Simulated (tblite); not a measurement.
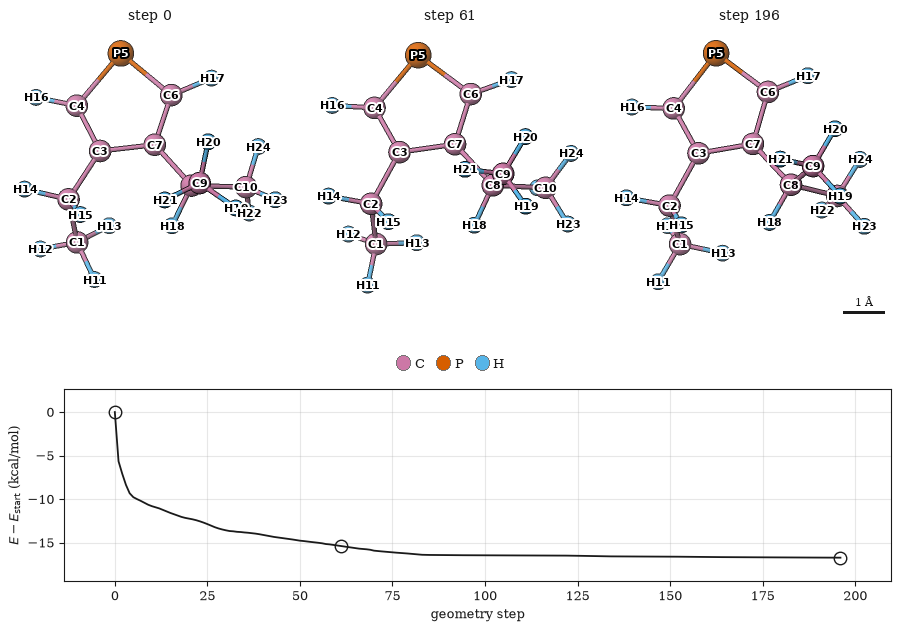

Frames of a relaxation of C$_{9}$H$_{14}$P (charge −1), marked on the history of the run. A ball-and-stick model, seen at a tilt.

Level of theory: tblite, GFN2-xTB geometry optimisation, gas phase. 

Question: Describe the path.

Answer: After 196 geometry steps the energy has fallen by 16.7 kcal/mol. The atom that moves furthest after the best rigid fit is H21 (1.12 Å). By element the largest moves are H 1.12 Å, C 0.55 Å, P 0.29 Å. Among the contacts that change: C1–H13 1.141 → 1.088 Å, C7–C8 1.470 → 1.507 Å, C9–H19 1.126 → 1.093 Å, C2–H14 1.127 → 1.095 Å. Among the angles between lasting bonds that change: P5–C4–H16 114.0° → 122.5°, C3–C4–H16 130.6° → 124.0°, P5–C6–H17 115.2° → 121.7°. Among other motions, torsion angles change about C1–C2 by about 55°, C8–C10 by about 35°, C7–C8 by about 25°. From step 0 to 61: H23 moves most (0.84 Å), energy −15.4 kcal/mol. From step 61 to 196: H22 moves most (0.68 Å), energy −1.35 kcal/mol.

```json
{"step": "0", "E − E(0), kcal/mol": "0.00"}
{"step": "1", "E − E(0), kcal/mol": "-5.65"}
{"step": "2", "E − E(0), kcal/mol": "-7.08"}
{"step": "3", "E − E(0), kcal/mol": "-8.36"}
{"step": "4", "E − E(0), kcal/mol": "-9.32"}
{"step": "5", "E − E(0), kcal/mol": "-9.78"}
{"step": "6", "E − E(0), kcal/mol": "-10.00"}
{"step": "7", "E − E(0), kcal/mol": "-10.20"}
{"step": "8", "E − E(0), kcal/mol": "-10.42"}
{"step": "9", "E − E(0), kcal/mol": "-10.64"}
{"step": "10", "E − E(0), kcal/mol": "-10.81"}
{"step": "20", "E − E(0), kcal/mol": "-12.24"}
{"step": "30", "E − E(0), kcal/mol": "-13.58"}
{"step": "39", "E − E(0), kcal/mol": "-14.03"}
{"step": "49", "E − E(0), kcal/mol": "-14.70"}
{"step": "59", "E − E(0), kcal/mol": "-15.26"}
{"step": "69", "E − E(0), kcal/mol": "-15.82"}
{"step": "79", "E − E(0), kcal/mol": "-16.24"}
{"step": "88", "E − E(0), kcal/mol": "-16.42"}
{"step": "98", "E − E(0), kcal/mol": "-16.45"}
{"step": "108", "E − E(0), kcal/mol": "-16.46"}
{"step": "118", "E − E(0), kcal/mol": "-16.48"}
{"step": "127", "E − E(0), kcal/mol": "-16.52"}
{"step": "137", "E − E(0), kcal/mol": "-16.58"}
{"step": "147", "E − E(0), kcal/mol": "-16.60"}
{"step": "157", "E − E(0), kcal/mol": "-16.63"}
{"step": "167", "E − E(0), kcal/mol": "-16.67"}
{"step": "176", "E − E(0), kcal/mol": "-16.68"}
{"step": "186", "E − E(0), kcal/mol": "-16.70"}
{"step": "196", "E − E(0), kcal/mol": "-16.72"}
```

The GFN2-xTB geometry optimisation behind this (24 atoms in its input) took 1.9 s of wall time on one thread of Arm Neoverse V1, with a peak memory of 0.18 GiB. The host was shared with other jobs, which can slow a run.
